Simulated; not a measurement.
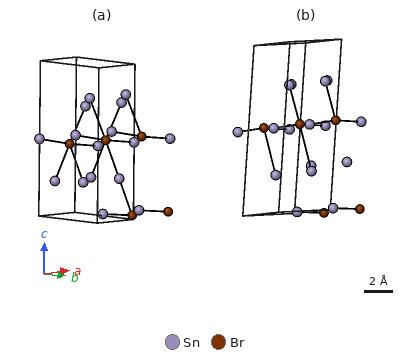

The structure of solid Sn3Br (a generated structure, set up in P1) (coarse preliminary run) before (left) and after (right) a relaxation, at one scale.

A ball-and-stick model of the cell of the calculation, repeated 2 × 1 × 1 with one cell outlined, seen from a free direction.

All numbers below come from an electronic-structure code, DFT PBE, scalar-relativistic, plane waves, PAW. Settings: plane-wave cutoff 420 eV; k-point mesh 6 × 4 × 2; occupations gaussian; smearing width 0.2 eV; no spin polarisation; cell and atoms relaxed; force threshold 0.025 eV/Å; at most 60 steps.

> What changed between the two?

The run was cut off at its time limit before the relaxation converged, so the last structure is only a point on the way. The energy falls by 157 meV per atom in 27 accepted moves (29 points after the start). The largest force component goes from 1 to 0.11 eV/Å. Pressure: −0.66 GPa at the start and −0.09 GPa at the end. The line search rejected the trial steps at points 15, 21 of the run, counted from 0. The largest move relative to the cell is that of a Sn atom, 1.96 Å roughly along [2 1 0]. By element the largest moves are Sn 1.96 Å, Br 1.27 Å. Cell: a 3.328 → 3.344 Å (+0.5 %), b 6.583 → 5.939 Å (−9.8 %), c 11.274 → 12.525 Å (+11.1 %), α 89.1° → 77.7°, γ 88.7° → 90.0°. Volume −1.6 %. Some distances before and after: Br–Sn 3.048 → 4.591 Å, Br–Sn 2.982 → 4.444 Å, Br–Sn 3.022 → 4.375 Å, Br–Sn 3.339 → 4.290 Å. Near contacts open: Br–Sn (2.98 → 4.44 Å), Br–Sn (3.02 → 4.38 Å), Br–Sn (3.05 → 4.59 Å). The space group stays P1 (No. 1).

Run time: the PBE cell relaxation behind this (8 atoms in its input) was stopped at its time limit after 8.2 min of wall time on one thread of Intel Xeon 6975P-C (Granite Rapids), with a peak memory of 0.74 GiB. The command was `dft run input.yaml --threads 1 --pin off --max-ram 2560MiB --backend cpu --events-out ev --progress --plain --runs-dir out`. The host was shared with other jobs. The program was a development build.
